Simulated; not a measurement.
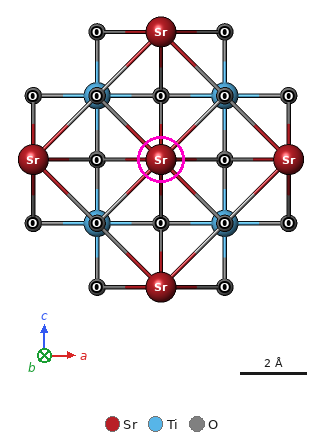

Perfect SrTiO$_{3}$. Style: ball-and-stick. Shown: the atoms within 5.4 Å of one point, in a slice 4.2 Å thick across the line of sight, along the b axis.

All numbers below come from an electronic-structure code, DFT, PBEsol, PAW, plane waves. Settings: plane-wave cutoff 420 eV; k-point mesh 1 × 1 × 1; mesh shifted by (0.25, 0.25, 0.25); no spin polarisation. Fermi-Dirac smearing of 0.01 eV. The axes drawn are those of the host's conventional cell.

An extra zinc atom is put between the host's atoms (an interstitial) at the ringed place, in charge state 0. The supercell has 40 sites, and the atoms are relaxed at the host's cell.

**How do the neighbours respond?**

The Zn atom starts with 2 Sr at 1.94 to 1.95 Å, 4 O at 1.94 to 1.95 Å around its place and ends with 4 O at 1.93 to 2.04 Å. Of the host's atoms, a strontium atom moves furthest from its site, by 0.55 Å. The Zn atom itself moves 0.17 Å from where it was put.

The relaxed defect, seen from the same direction:

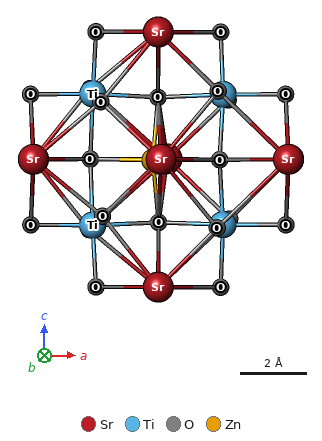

Limits of the set-up: the periodic images lie only 7.8 Å apart, so the values are limited by the cell's size.

Cost: the PBEsol relaxation behind this (41 atoms in its input) took 57 s of wall time on 7 threads of Arm Neoverse V2. Command: `dft run in.yaml --threads 7 --pin off --max-ram 13300MiB --runs-dir r --events-out ev --progress --plain`. The machine was shared, so the time is rough. The program was a development build.
